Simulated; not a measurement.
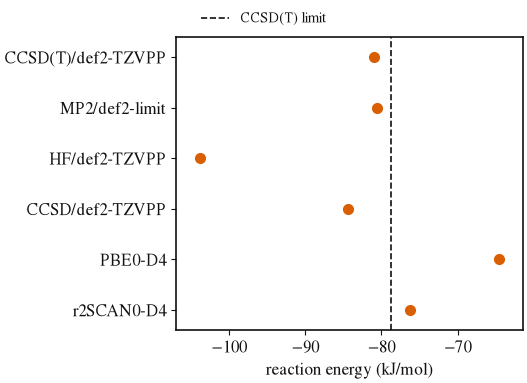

Electronic reaction energy of SiAsH₅O (O[AsH][SiH3]) + GeH₄O ([OH][GeH3]) → GeSiH₆O ([SiH3][O][GeH3]) + AsH₃O (O[AsH2]) (SMILES in brackets) at several levels (functionals in def2-TZVPP unless a basis is named), isolated molecules at PBE0-D4 triple-zeta geometries, minima by their frequencies, no zero-point or thermal terms. The line is frozen-core CCSD(T) at the basis limit (MP2 extrapolated from triple and quadruple zeta, plus CCSD(T) less MP2 in a smaller set). The distance of CCSD(T)/def2-TZVPP and CCSD/def2-TZVPP to the limit includes basis error.

What do zero-point energy and temperature add?

Answer. Zero-point change −3.3 kJ/mol; at 298.15 K and 1 bar the CCSD(T) limit plus thermal terms gives an enthalpy of reaction of −82.4 and a free energy of −85.9 kJ/mol (harmonic PBE0-D4 modes, ideal gas).

Give the values.

Answer.
```tsv
level	kJ/mol	less CCSD(T) limit
CCSD(T)/def2-TZVPP	−81.0	−2.3
MP2/def2-limit	−80.5	−1.8
HF/def2-TZVPP	−103.9	−25.2
CCSD/def2-TZVPP	−84.4	−5.7
PBE0-D4	−64.5	14.2
r2SCAN0-D4	−76.3	2.4
CCSD(T) limit	−78.7	0.0
```

Note: no scalar relativity up to krypton; outer-core shells are correlated without core-valence functions, which makes the correlated values less sure.
